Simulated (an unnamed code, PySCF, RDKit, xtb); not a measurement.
# Which structure has the formula Si2H3O2F?

Given the formula Si2H3O2F and nothing else, which arrangement of the atoms is the most stable in the gas at 298.15 K, and what are its properties?

Plan: many cheap relaxations first (GFN2-xTB), then density-functional screening, relaxation at PBE0-D3(BJ)/def2-SVP, vibrations and a final energy. The numbers are computed, not measured.

7 further runs of the same task are left out: 7 set aside as unsound or not needed.

## Step 1: Drawing up candidates

All bonding patterns within simple valence rules are listed by program: one Lewis structure each, at most two rings and one unusual centre or charged pair. O–O, O–halogen and N–halogen bonds and N–N–N chains are not drawn. That gives 44 candidates.

c011 O[SiH2]O[Si]F (triplet); c019 O[SiH-]/[O+]=[SiH]/F; c111 O=[Si](F)[SiH-][OH2+]; c125 O[Si@@H]1[OH+][Si-]1F; c138 O[Si@H](F)O[SiH]; c146 O[Si][Si@H](O)F (triplet); c178 O=[SiH][Si@H](O)F; c224 O/[Si](F)=[Si-]\[OH2+]; c245 O[Si]O[SiH2]F (triplet); c246 O=[SiH]O[SiH2]F; c258 O=[Si@H-](F)[SiH+]O; c298 O[SiH2]O[Si]F; c312 O/[SiH]=[Si](\O)F; c387 O[Si]O[SiH2]F; c425 F[Si@@H]1O[SiH-][OH+]1; c444 O=[Si@H-](O)[SiH+]F; c497 O[Si](O)=[SiH]F; c503 O/[Si](F)=[O+]/[SiH2-]; c514 O=[Si](O)[SiH2]F; c515 O[Si-]1[OH+][Si@@H]1F; c522 O/[Si](F)=[O+]\[SiH2-]; c543 [OH2+][Si-]1O[Si@@H]1F; c547 O[SiH](O)[Si]F; c549 O[Si](O)(F)[SiH] (triplet); c554 O[SiH](O)[Si]F (triplet); c591 O[Si][Si@H](O)F; c600 O=[Si](F)O[SiH3]; c605 O/[SiH]=[Si](/O)F; c643 O=[SiH][Si-]([OH2+])F; c646 O[SiH-]/[O+]=[SiH]\F; c669 O[Si](O)(F)[SiH]; c688 O=[SiH][OH+][SiH-]F; c715 O[Si@@H]1O[Si@@H]1F; c719 F[SiH]1O[SiH2]O1; c734 O/[Si](F)=[Si-]/[OH2+]; c746 O[Si@]1(F)[OH+][SiH-]1; c777 F[Si-]1O[SiH2][OH+]1; c784 O[Si@H]1O[Si@@H]1F; c786 O[Si@H](F)O[SiH] (triplet); c813 O=[Si](F)[SiH2]O; and 4 more.

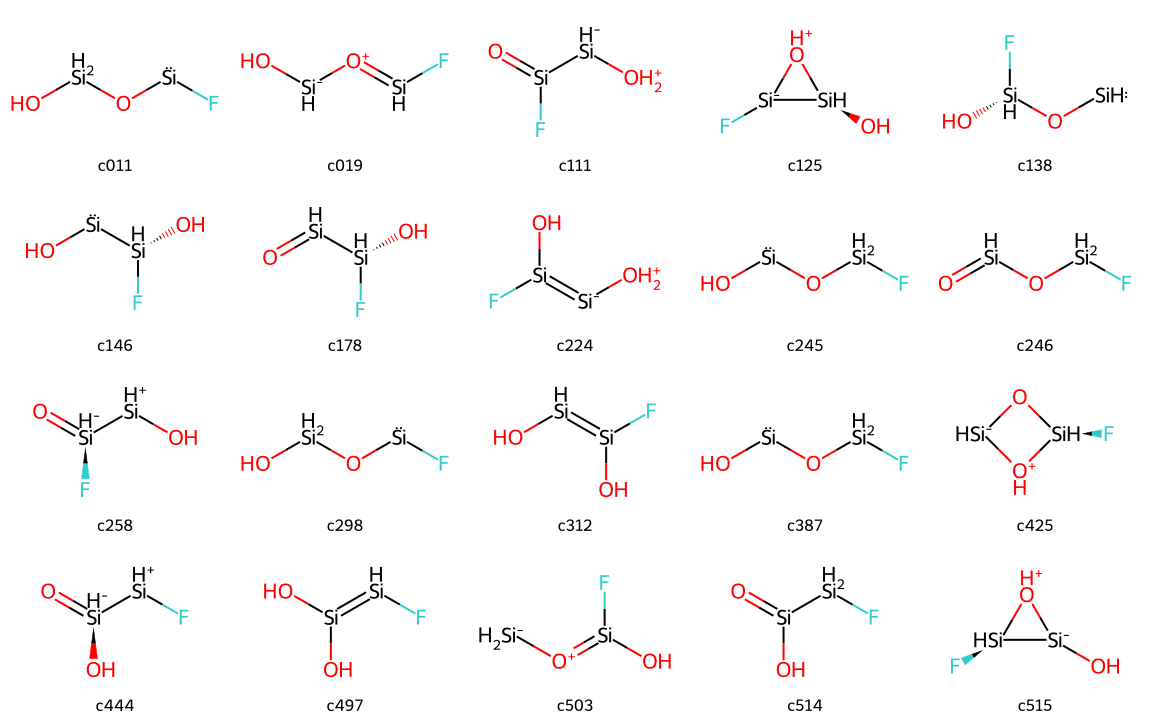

Structural formulas of the candidates (the first 20).

Candidates are built by distance geometry, with a force field where one applies, in up to four conformers (letters a to d). 15 starts with atoms placed at random are added, to find patterns that the rules miss.

## Step 2: Cheap relaxation of all starts

All 96 starts are relaxed the same way. One of them, c508 (atoms placed at random), in full:

start.xyz

```xyz
8
c508
F     -2.262520     0.618280     0.538700
O      0.643410    -1.194140     1.096310
O      0.505170     1.752970    -0.518200
Si    -0.213740     0.439260     0.256070
Si    -1.553260    -0.360070    -1.268070
H     -1.346600     0.138350     1.770500
H      0.648040    -0.419230    -0.826360
H     -1.278460     0.776030     0.957980
```

Command:

```
$ xtb start.xyz --gfn 2 --opt
```

The log of the run, cut to the lines that bear on the results:

```text
* xtb version 6.7.1
[...]
          :  # basis functions                  35          :
[...]
          :  # electrons                        30          :
[...]
          :  Hamiltonian                  GFN2-xTB          :
[...]
          :  net charge                          0          :
          :  unpaired electrons                  0          :
[...]
   *** convergence criteria satisfied after 26 iterations ***
[...]
   *** GEOMETRY OPTIMIZATION CONVERGED AFTER 44 ITERATIONS ***
[...]
   *** convergence criteria satisfied after 3 iterations ***
[...]
         ::                     SUMMARY                     ::
         :::::::::::::::::::::::::::::::::::::::::::::::::::::
         :: total energy             -17.930225274959 Eh    ::
         :: gradient norm              0.000980034045 Eh/a0 ::
         :: HOMO-LUMO gap              2.633579133704 eV    ::
         ::.................................................::
         :: SCC energy               -18.061025170555 Eh    ::
         :: -> isotropic ES            0.049818787351 Eh    ::
         :: -> anisotropic ES          0.020562733583 Eh    ::
         :: -> anisotropic XC         -0.038124051200 Eh    ::
         :: -> dispersion             -0.005137954621 Eh    ::
         :: repulsion energy           0.130799895596 Eh    ::
         :: add. restraining           0.000000000000 Eh    ::
         :: total charge              -0.000000000000 e     ::
         :::::::::::::::::::::::::::::::::::::::::::::::::::::
[...]
        15        2.0000           -0.3565916              -9.7034 (HOMO)
        16                         -0.2598094              -7.0698 (LUMO)
[...]
          | TOTAL ENERGY              -17.930225274959 Eh   |
          | GRADIENT NORM               0.000980034045 Eh/α |
          | HOMO-LUMO GAP               2.633579133704 eV   |
           -------------------------------------------------
[...]
```

## Step 3: Distinct minima at GFN2-xTB

94 of the 96 relaxations converged; 25 ended on a minimum already found. 69 distinct structures remain, the lowest 22 here:

| label | start | SMILES after | spin | energy (kcal/mol) | note |
| --- | --- | --- | --- | --- | --- |
| c246b | drawn | O=[SiH]O[SiH2]F | singlet | 0.0 |  |
| c246a | drawn | O=[SiH]O[SiH2]F | singlet | 0.8 |  |
| c719a | drawn and random | [F][SiH]1[O][SiH2][O]1 ‡ | singlet | 8.0 |  |
| c600b | drawn | O=[Si](F)O[SiH3] | singlet | 13.3 |  |
| c600a | drawn | O=[Si](F)O[SiH3] | singlet | 13.3 |  |
| c387b | drawn | O[Si]O[SiH2]F | singlet | 29.7 |  |
| c387a | drawn | O[Si]O[SiH2]F | singlet | 30.7 |  |
| c298b | drawn | O[SiH2]O[Si]F | singlet | 33.8 |  |
| c381 | random | O[SiH2]O[Si]F | singlet | 33.8 |  |
| c777a | drawn | O[SiH2]O[Si]F | singlet | 34.3 | bonds changed |
| c777b | drawn | O[SiH2]O[Si]F | singlet | 34.5 | bonds changed |
| c019b | drawn | O[SiH2]O[Si]F | singlet | 34.6 | bonds changed |
| c178b | drawn | O=[SiH][Si@H](O)F | singlet | 41.8 |  |
| c138a | drawn | O[Si@H](F)O[SiH] | singlet | 42.3 |  |
| c790 | random and drawn | O[Si@H](F)O[SiH] | singlet | 43.1 |  |
| c688b | drawn | O=[SiH][Si@H](O)F | singlet | 43.4 | bonds changed |
| c138c | drawn | O[Si@H](F)O[SiH] | singlet | 43.4 |  |
| c514b | drawn | O=[Si](O)[SiH2]F | singlet | 44.8 |  |
| c813a | drawn | O=[Si](F)[SiH2]O | singlet | 46.0 |  |
| c953a | drawn | O=[Si](F)[SiH2]O | singlet | 46.4 | bonds changed |
| c514a | drawn | O=[Si](O)[SiH2]F | singlet | 47.2 |  |
| c999a | drawn | [OH][SiH2][F].[O][Si] ‡ | singlet | 53.0 | fell apart |

‡ marks the bonded skeleton alone, with all bonds drawn single: no Lewis structure was assigned that passes a check against the bond lengths.

GFN2-xTB has no spin polarisation, so it can't rank spin states and is rough for open shells.

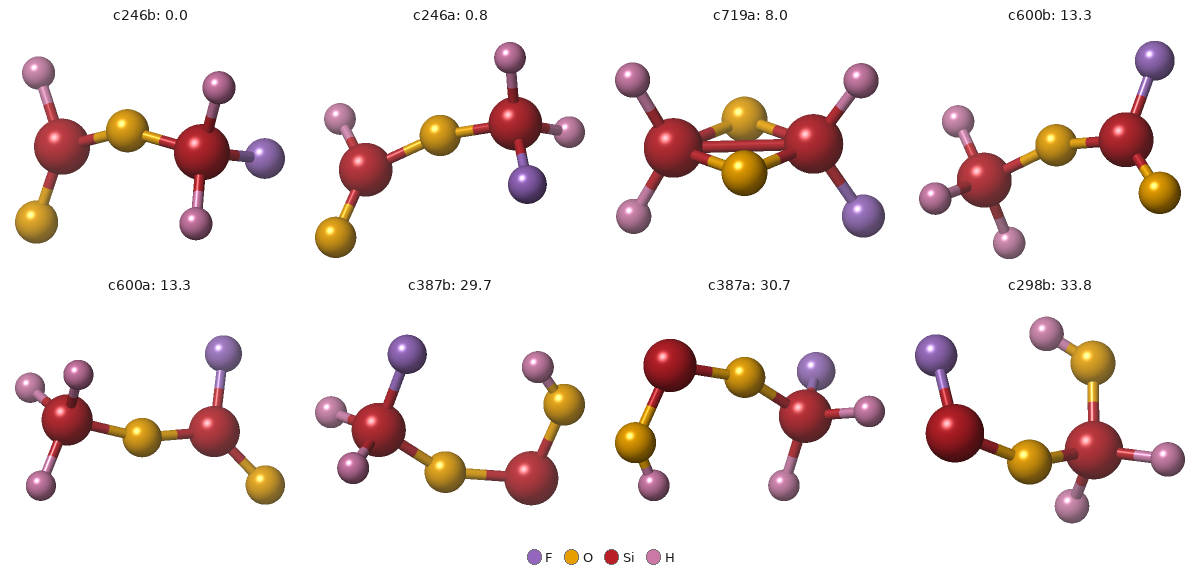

The 8 lowest minima that did not fall apart, with their GFN2-xTB energies in kcal/mol.

## Step 4: Screening with a density functional

A choice of the minima (the low ones first, few conformers of a pattern, up to a cap) and the lowest that fell apart get a single point at r2SCAN-D4/def2-SVP on the tight-binding geometry, and one at HF/STO-3G for comparison. The lowest singlets are also tried as triplets at the same geometry (label ending in t). Within 40 kcal/mol but not screened, among others: c777a, c777b, c019b. The first, c246b:

input.yaml

```yaml
crystal:
  periodic: [false, false, false]
  atoms:
    - symbol: F
      position_ang: [1.536297, -2.628208, -0.556245]
    - symbol: O
      position_ang: [-0.279808, -0.207464, -3.814155]
    - symbol: O
      position_ang: [2.004189, -1.011448, -2.485895]
    - symbol: Si
      position_ang: [1.101774, -0.798519, -3.805132]
    - symbol: Si
      position_ang: [2.215242, -1.216540, -0.896823]
    - symbol: H
      position_ang: [1.987547, -1.276955, -4.835325]
    - symbol: H
      position_ang: [3.645213, -1.382640, -0.730790]
    - symbol: H
      position_ang: [1.509585, -0.211104, -0.133646]
basis:
  gaussian:
    orbitals: def2-SVP
hamiltonian:
  xc: {name: r2SCAN}
  dispersion: d4
scf:
  lower_state_search: "off"
output:
  orbitals: {seedname: orbitals}
```

Command:

```
$ dft run input.yaml --threads 1 --pin off --max-ram 2610MiB --events-out events.jsonl --progress --plain --runs-dir runs
```

The log of the run, cut to the lines that bear on the results:

```text
Warning: RAYON_NUM_THREADS=1 ignored (pool sized by the plan → 1); use --threads N
Functional definition: r2SCAN
  name "r2SCAN"
[...]
1000 factors; their error is unknown
[...]
mean field -22603.55805234 eV, -830.6654371814 hartree, gradient 5.2e-6 eV, S^2 0.000000; 0 other end points of the search recorded, 0 dependent functions left out
reference -22603.55806193 eV, -830.6654375339 hartree; 28, 28 occupied and 65, 65 virtual orbitals, 1000 factors
Total energy: -22603.60194417 eV, -830.6670501764 hartree
Checks for a lower state left out: stability, starts, cluster_reference, orbital_swaps, neighbouring_geometries, increment
```

Run time: 1.4 s. Hardware: 1 thread of Intel Xeon 6975P-C (Granite Rapids), shared host.

Relative energies in kcal/mol, each column from its lowest structure that stays in one piece:

| label | SMILES | spin | GFN2-xTB | HF/STO-3G | r2SCAN-D4/def2-SVP |
| --- | --- | --- | --- | --- | --- |
| c719a | [F][SiH]1[O][SiH2][O]1 ‡ | singlet | 8.0 | 0.0 | 0.0 |
| c387b | O[Si]O[SiH2]F | singlet | 29.7 | 20.9 | 25.9 |
| c298b | O[SiH2]O[Si]F | singlet | 33.8 | 21.0 | 27.1 |
| c381 | O[SiH2]O[Si]F | singlet | 33.8 | 21.2 | 27.2 |
| c387a | O[Si]O[SiH2]F | singlet | 30.7 | 22.4 | 28.5 |
| c246a | O=[SiH]O[SiH2]F | singlet | 0.8 | 67.3 | 36.9 |
| c246b | O=[SiH]O[SiH2]F | singlet | 0.0 | 66.1 | 37.0 |
| c600b | O=[Si](F)O[SiH3] | singlet | 13.3 | 66.2 | 41.4 |
| c600a | O=[Si](F)O[SiH3] | singlet | 13.3 | 66.7 | 41.5 |
| c999a | [OH][SiH2][F].[O][Si] ‡ | singlet | 53.0 | 71.6 | 60.5 |
| c387bt | O[Si]O[SiH2]F | triplet | – | – | 95.4 |
| c298bt | O[SiH2]O[Si]F | triplet | – | – | 95.9 |
| c719at | [F][SiH]1[O][SiH2][O]1 ‡ | triplet | – | – | 158.2 |

‡ marks the bonded skeleton alone, with all bonds drawn single: no Lewis structure was assigned that passes a check against the bond lengths.

Measured from c719a, GFN2-xTB misplaces c246b by 45 kcal/mol against r2SCAN-D4/def2-SVP, so minima dropped on its energies alone could hide the lowest isomer.

## Step 5: Patterns that tight binding lost

Some ordinary bonding patterns rearranged or fell apart under GFN2-xTB. Their starts are relaxed at r2SCAN-D4/def2-SVP instead (label ending in r). The first, c905ar:

input.yaml

```yaml
crystal:
  periodic: [false, false, false]
  atoms:
    - symbol: F
      position_ang: [0.861296, -1.868271, 1.292605]
    - symbol: O
      position_ang: [-1.084672, -3.085116, 2.608536]
    - symbol: O
      position_ang: [-1.572050, -0.825107, 1.311304]
    - symbol: Si
      position_ang: [-0.704929, -2.263275, 1.280832]
    - symbol: Si
      position_ang: [-2.181978, -1.301596, -0.110797]
    - symbol: H
      position_ang: [-1.189927, -2.498951, 3.403526]
    - symbol: H
      position_ang: [-3.605920, -1.538700, 0.042788]
    - symbol: H
      position_ang: [-1.742717, -0.326745, -1.213690]
basis:
  gaussian:
    orbitals: def2-SVP
relax:
  f_tol: 0.01
output: {orbitals: {seedname: orbitals}}
scf:
  lower_state_search: "off"
hamiltonian:
  xc: r2scan
  dispersion: d4
```

Command:

```
$ dft run input.yaml --threads 1 --pin off --max-ram 2610MiB --events-out events.jsonl --progress --plain --runs-dir runs
```

The log of the run, cut to the lines that bear on the results:

```text
Warning: RAYON_NUM_THREADS=1 ignored (pool sized by the plan → 1); use --threads N
[...]
Functional definition: r2SCAN
  name "r2SCAN"
[...]
1000 factors; their error is unknown
[...]
mean field -22602.87776401 eV, -830.6404370467 hartree, gradient 2.1e-6 eV, S^2 0.000000; 0 other end points of the search recorded, 0 dependent functions left out
[...]
reference -22602.87777341 eV, -830.6404373919 hartree; 28, 28 occupied and 65, 65 virtual orbitals, 1000 factors
[...]
Atom 4 at    -2.155286    -1.290034    -0.031231 Å, force     0.001209     0.000797     0.002279 eV/Å
Atom 5 at    -1.659079    -2.983367     3.161273 Å, force    -0.000368    -0.000118     0.000044 eV/Å
Atom 6 at    -3.629113    -1.480003     0.103255 Å, force     0.000857     0.000136     0.000091 eV/Å
Atom 7 at    -1.855226    -0.608600    -1.322100 Å, force    -0.000248    -0.000007     0.000023 eV/Å
Dipole moment:    -0.536564    -0.237392    -0.059055 e Å
Checks for a lower state left out: stability, starts, cluster_reference, orbital_swaps, neighbouring_geometries, increment
```

Run time: 36 s. Hardware: 1 thread of Intel Xeon 6975P-C (Granite Rapids), shared host.

Energies at r2SCAN-D4/def2-SVP after that relaxation, from the lowest structure of the screen (which was not relaxed at this level):

| label | SMILES | spin | energy (kcal/mol) |
| --- | --- | --- | --- |
| c905ar | O[Si@]1(F)O[SiH2]1 | singlet | 40.4 |

## Step 6: Third filter: density-functional geometries

3 candidates are relaxed at PBE0-D3(BJ)/def2-SVP (chosen among the lowest in one piece). The first, c719a:

input.yaml

```yaml
crystal:
  periodic: [false, false, false]
  atoms:
    - {symbol: F, position_ang: [0.298518, -0.085330, 0.808169]}
    - {symbol: O, position_ang: [-1.198665, -2.152236, 0.010973]}
    - {symbol: O, position_ang: [-1.676847, -1.320069, 2.120267]}
    - {symbol: Si, position_ang: [-1.182742, -0.647194, 0.693698]}
    - {symbol: Si, position_ang: [-1.712805, -2.854566, 1.444411]}
    - {symbol: H, position_ang: [-2.090832, 0.294319, 0.116052]}
    - {symbol: H, position_ang: [-0.680903, -3.690109, 2.008230]}
    - {symbol: H, position_ang: [-3.082739, -3.287902, 1.304156]}
basis:
  gaussian: {orbitals: def2-SVP}
relax: {f_tol: 0.003}
total_charge: 0
hamiltonian: {xc: {name: PBE0}, dispersion: d3bj}
scf: {lower_state_search: off}
```

Command:

```
$ dft run input.yaml --threads 1 --pin off --max-ram 2610MiB --events-out events.jsonl --progress --plain --runs-dir runs
```

The log of the run, cut to the lines that bear on the results:

```text
Warning: RAYON_NUM_THREADS=1 ignored (pool sized by the plan → 1); use --threads N
[...]
Functional definition: PBE0
  name "PBE0"
[...]
909 factors; integrals over basis functions are off by at most 5.5e-4 eV
[...]
mean field -22596.02651374 eV, -830.3886582432 hartree, gradient 5.2e-6 eV, S^2 0.000000; 0 other end points of the search recorded, 0 dependent functions left out
[...]
Atom 4 at    -1.715458    -2.842070     1.438810 Å, force    -0.000111     0.000321    -0.000346 eV/Å
Atom 5 at    -2.038951     0.397372     0.087284 Å, force     0.000940    -0.000469     0.000448 eV/Å
Atom 6 at    -0.735455    -3.784212     2.032903 Å, force     0.000226    -0.000430     0.000249 eV/Å
Atom 7 at    -3.075074    -3.431352     1.362773 Å, force     0.000213     0.000346    -0.000062 eV/Å
Dipole moment:    -0.269337    -0.173371     0.007306 e Å
Checks for a lower state left out: stability, starts, cluster_reference, orbital_swaps, neighbouring_geometries, increment
```

Wall time 9.3 s (1 thread of Intel Xeon 6975P-C (Granite Rapids), shared host).

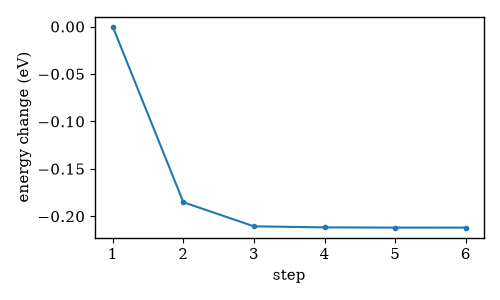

Energy along the run, all evaluated steps.

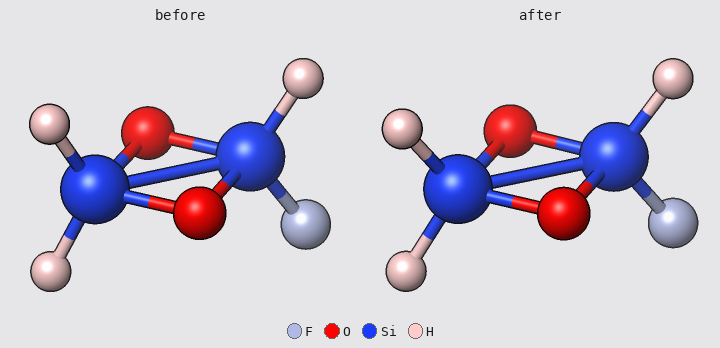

Before and after, at one scale.

After the run. Bond lengths: F1–Si4 1.607 Å, O2–Si4 1.680 Å, O3–Si4 1.680 Å, O2–Si5 1.703 Å, O3–Si5 1.703 Å, Si4–H6 1.471 Å, Si5–H7 1.484 Å, Si5–H8 1.484 Å. Some angles: F1–Si4–O2 112.7°, F1–Si4–O3 112.7°, O2–Si4–O3 90.5°, Si4–O2–Si5 90.3°, Si4–O3–Si5 90.3°, O2–Si5–O3 89.0°, F1–Si4–H6 107.2°, O2–Si4–H6 116.6°, O3–Si4–H6 116.6°, O2–Si5–H7 113.8°.

## Step 7: After refinement

| label | spin | r2SCAN-D4/def2-SVP (kcal/mol) | PBE0-D3(BJ)/def2-SVP, relaxed (kcal/mol) | time |
| --- | --- | --- | --- | --- |
| c719a | singlet | 0.0 | 0.0 | 9.3 s |
| c387b | singlet | 25.9 | 24.0 | 16 s |
| c298b | singlet | 27.1 | 25.1 | 24 s |

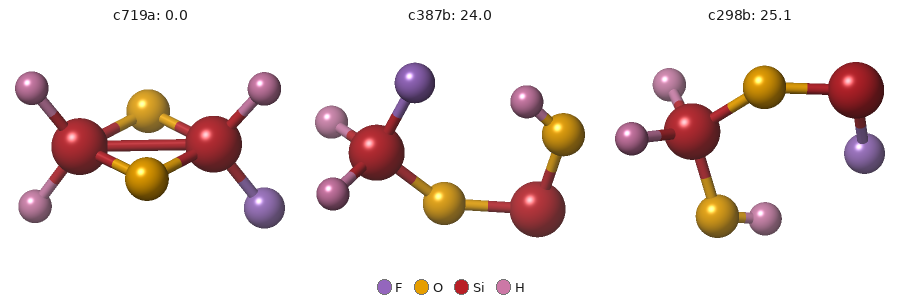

The relaxed structures, with energies at PBE0-D3(BJ)/def2-SVP in kcal/mol.

## Step 8: Harmonic analysis of the finalists

The lowest few in one piece go on as finalists. Harmonic vibrations at PBE0-D3(BJ)/def2-SVP test each finalist and give the zero-point energy and the thermal terms. The first, c719a:

input.yaml

```yaml
basis:
  gaussian:
    orbitals: def2-SVP
crystal:
  periodic: [false, false, false]
  atoms:
    - {symbol: F, position_ang: [0.305799, -0.012165, 0.780938]}
    - {symbol: O, position_ang: [-1.200338, -2.148812, -0.028505]}
    - {symbol: O, position_ang: [-1.693106, -1.292054, 2.143011]}
    - {symbol: Si, position_ang: [-1.174431, -0.629795, 0.688742]}
    - {symbol: Si, position_ang: [-1.715458, -2.842070, 1.438810]}
    - {symbol: H, position_ang: [-2.038951, 0.397372, 0.087284]}
    - {symbol: H, position_ang: [-0.735455, -3.784212, 2.032903]}
    - {symbol: H, position_ang: [-3.075074, -3.431352, 1.362773]}
hamiltonian:
  xc: pbe0
  dispersion: d3bj
scf:
  lower_state_search: off
phonons: {}
```

Command:

```
$ dft run input.yaml --threads 1 --pin off --max-ram 2610MiB --events-out events.jsonl --progress --plain --runs-dir runs
```

The log of the run, cut to the lines that bear on the results:

```text
Warning: RAYON_NUM_THREADS=1 ignored (pool sized by the plan → 1); use --threads N
Functional definition: PBE0
  name "PBE0"
[...]
917 factors; integrals over basis functions are off by at most 3.5e-4 eV
[...]
mean field -22596.24087336 eV, -830.3965358138 hartree, gradient 3.8e-6 eV, S^2 0.000000; 0 other end points of the search recorded, 0 dependent functions left out
[...]
Atom 6 at    -0.735455    -3.784212     2.032903 Å, force     0.000227    -0.000432     0.000250 eV/Å
Atom 7 at    -3.075074    -3.431352     1.362773 Å, force     0.000198     0.000340    -0.000064 eV/Å
Dipole moment:    -0.269338    -0.173371     0.007307 e Å
Vibrations: 154.90 254.16 375.78 563.73 597.27 650.74 706.82 726.07 821.73 838.12 859.52 867.51 981.57 981.58 1022.00 2288.28 2296.38 2361.44 cm⁻¹, zero-point energy 1.075414 eV
Checks for a lower state left out: stability, starts, cluster_reference, orbital_swaps, neighbouring_geometries, increment
```

It took 64 s on 1 thread of Intel Xeon 6975P-C (Granite Rapids), shared host.

## Step 9: Thermal terms of the finalists

At 298.15 K and 1 atm, ideal gas, rigid rotor and harmonic oscillator:

| label | SMILES | spin | point group | lowest mode (cm⁻¹) | zero-point (kcal/mol) | G − E (kcal/mol) |
| --- | --- | --- | --- | --- | --- | --- |
| c719a | [F][SiH]1[O][SiH2][O]1 ‡ | singlet | Cs | 155 | 24.8 | 6.5 |
| c387b | O[Si]O[SiH2]F | singlet | Cs | 67 | 25.1 | 5.4 |
| c298b | O[SiH2]O[Si]F | singlet | C1 | 63 | 25.0 | 4.8 |

Chiral structures get −RT ln 2 for their mirror image.

‡ marks the bonded skeleton alone, with all bonds drawn single: no Lewis structure was assigned that passes a check against the bond lengths.

(Part 1 of 2 ends here.)
